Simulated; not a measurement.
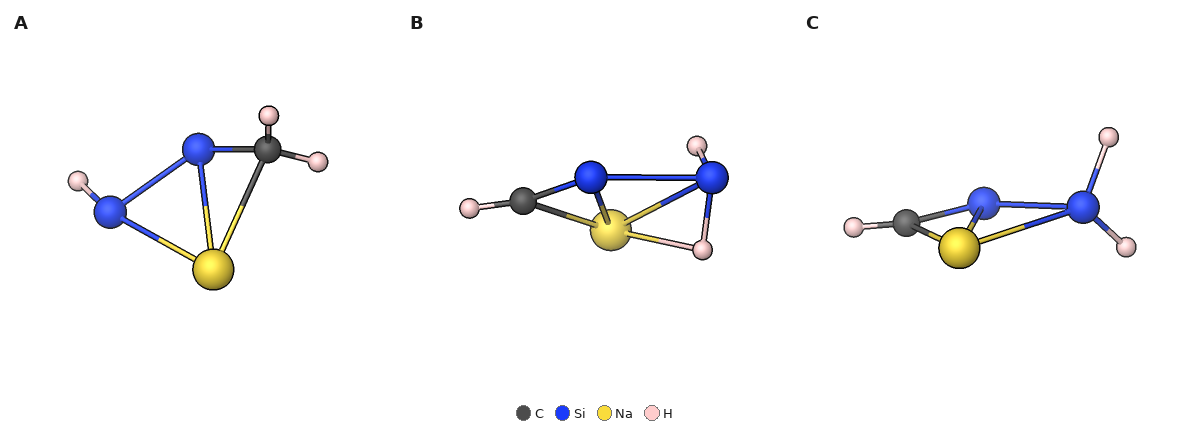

3 stationary structures of one formula. Geometries: PBE-D4/def2-SVP. Electronic energies: PBE-D4/def2-SVP, without zero-point energy. No frequency run is at hand to confirm each as a minimum. Each is one conformer, not always the lowest.

> Which structure is the most stable?

A is lowest (C1); C lies 12.7 kcal/mol above it (Cs), B lies 18.3 kcal/mol above it.

Timing: 3 timed runs behind this (inputs of 7 atoms) took 13 to 60 s of wall time each, on 2 threads of Arm Neoverse V2. The hosts were shared with other jobs. The program was a development build.
